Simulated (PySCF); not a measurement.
**Run report: Hf⁺, atomic calculation**

- system: Hf⁺, configuration 1s2 2s2 2p6 3s2 3p6 3d10 4s2 4p6 4d10 4f14 5s2 5p6 5d2 6s1, multiplicity 4.
- method: unrestricted LDA, x2c-TZVPPall, spin-free X2C-1e, Gaussian nucleus (PySCF)

### The input
```python
from pyscf import gto, scf, dft, mp, cc
import basis_set_exchange as bse
mol = gto.M(atom="Hf 0 0 0", charge=1, spin=3, symmetry="D2h",
            basis=gto.basis.parse(bse.get_basis("x2c-TZVPPall", elements=["Hf"], fmt="nwchem", header=False)),
            nucmod="G")
mf = dft.UKS(mol, xc="LDA,VWN").sfx2c1e()
mf.irrep_nelec = {'Ag': (11, 9), 'B1g': (3, 2), 'B2g': (2, 2), 'B3g': (2, 2), 'Au': (1, 1), 'B1u': (6, 6), 'B2u': (6, 6), 'B3u': (6, 6)}
mf.kernel()
```

The script is an equivalent of what the driver set up; the driver started from orbitals of its own, so the log can be shorter than this script's would be, and it computed the properties (radii, ⟨L²⟩, response) afterwards. It held the occupations shell by shell, which the script's counts by irreducible representation don't always enforce.

Launched within a batch (the task file carries these settings):
```bash
OMP_NUM_THREADS=1 python <driver script> TASK.json OUT
```

### The program's output (extracts)
```
damping factor = 0
level_shift factor = 0
DIIS = <class 'pyscf.scf.diis.CDIIS'>
diis_start_cycle = 1
diis_space = 10
diis_damp = 0
SCF conv_tol = 1e-09
SCF conv_tol_grad = None
number electrons alpha = 37  beta = 34
XC functionals = LDA,VWN
    P. A. M. Dirac.,  Math. Proc. Cambridge Philos. Soc. 26, 376 (1930)
    F. Bloch.,  Z. Phys. 57, 545 (1929)
    S. H. Vosko, L. Wilk, and M. Nusair.,  Can. J. Phys. 58, 1200 (1980)
cycle= 1 E= -15068.4294704958  delta_E= -0.0275  |g|= 0.429  |ddm|= 0.551
cycle= 2 E= -15068.4102563089  delta_E= 0.0192  |g|= 0.579  |ddm|= 0.468
cycle= 3 E= -15068.4490376591  delta_E= -0.0388  |g|= 0.0104  |ddm|= 0.307
cycle= 4 E= -15068.4490711719  delta_E= -3.35e-05  |g|= 0.00336  |ddm|= 0.0193
cycle= 5 E= -15068.4490735249  delta_E= -2.35e-06  |g|= 0.000179  |ddm|= 0.00314
cycle= 6 E= -15068.4490735285  delta_E= -3.54e-09  |g|= 1.93e-06  |ddm|= 8.63e-05
cycle= 7 E= -15068.4490735285  delta_E= -1.82e-12  |g|= 5.26e-08  |ddm|= 2.97e-06
converged SCF energy = -15068.4490735285  <S^2> = 3.750808  2S+1 = 4.000404
```

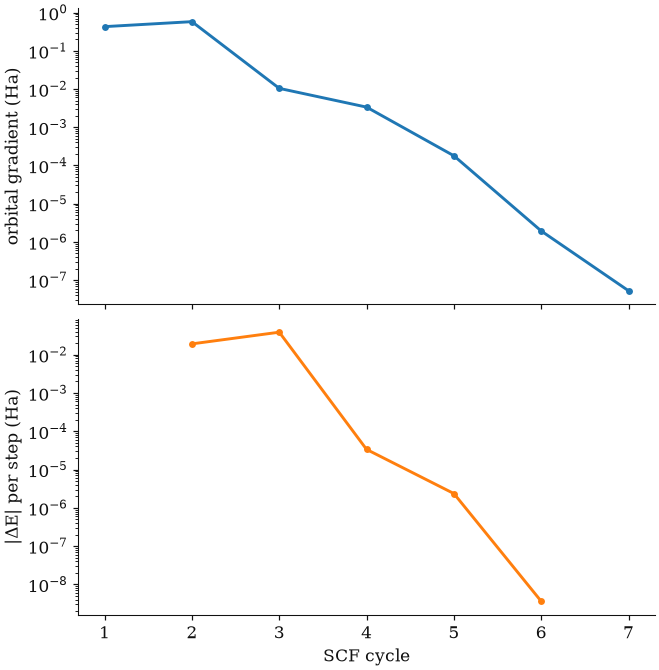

**Figure 1.** Convergence: orbital gradient and change of the energy from step to step (the smallest changes aren't drawn) against the SCF cycle. The residual falls almost steadily, with no more than small rises or pauses. It goes from 0.43 to 5.3×10⁻⁸ in 7 steps.

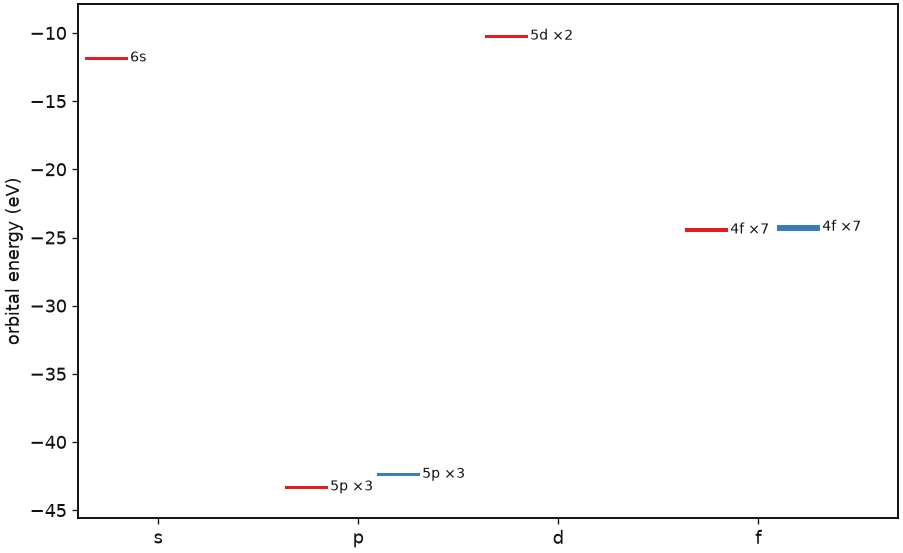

**Figure 2.** Orbital energies of the mean field, from the top down to −43.3 eV, by angular momentum, α spin at the left of each column and β at the right; ×n counts the orbitals under one label. The highest filled orbital is 5d α at −10.2 eV, the lowest empty one s β at −10.2 eV.

### Results in brief

| quantity | value |
| --- | --- |
| outcome | converged |
| total energy | −15068.4491 hartree |
| ⟨S²⟩ | 3.751 |
| ⟨L²⟩ | 12.00 |
| SCF iterations | 7 |
| hardware | 1 CPU thread, shared host |
| CPU time | 1.8 s (integrals apart) |

### Remarks

This is not the ground configuration of the species.
